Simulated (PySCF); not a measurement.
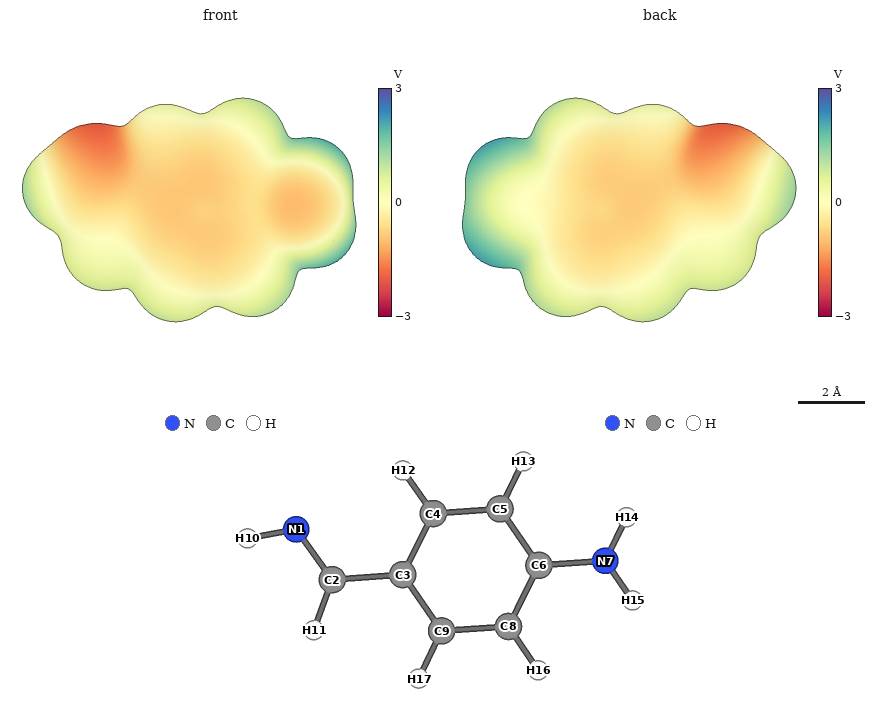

*C$_{7}$H$_{8}$N$_{2}$ (SMILES [H]/N=C/c1ccc(N)cc1). The molecular electrostatic potential painted on the density surface at 0.002 e/bohr³, seen from the front and from behind; the colour scale runs from red (negative) to blue (positive). The bare structure is drawn below in the same view.*

Geometry: GFN2-xTB.

Method: PBE0/pcSseg-1, SCF density, gas phase, non-relativistic (PySCF).

```xyz
17

N     3.2582   -0.5337    0.7202
C     2.5226   -0.3357   -0.2885
C     1.0924   -0.1336   -0.1562
C     0.4781   -0.1591    1.0991
C    -0.8767    0.0335    1.2230
C    -1.6696    0.2609    0.0922
N    -3.0124    0.5148    0.2205
C    -1.0570    0.2891   -1.1643
C     0.3008    0.0947   -1.2827
H     4.2464   -0.6601    0.5160
H     2.8929   -0.2991   -1.3254
H     1.0988   -0.3384    1.9625
H    -1.3446    0.0140    2.1973
H    -3.4545    0.2508    1.0849
H    -3.5809    0.4282   -0.6049
H    -1.6621    0.4668   -2.0425
H     0.7608    0.1188   -2.2611
```

Q: Which sites attract a positive test charge, and which a negative one?

A: A positive charge is drawn to the negative regions and a negative charge to the positive ones. The most negative region (about −1.9 V) lies over N1, the most positive (about +2.1 V) over H14 and H15. N1 is a likely acceptor of a hydrogen bond.

Q: How polar is the molecule by this calculation?

A: Its dipole moment is 3.08 D.

The PBE0/pcSseg-1 NMR shielding run behind this (17 atoms in its input) took 41 s of wall time on one thread of Arm Neoverse V1, with a peak memory of 0.89 GiB. The host was shared with other jobs, which can slow a run.
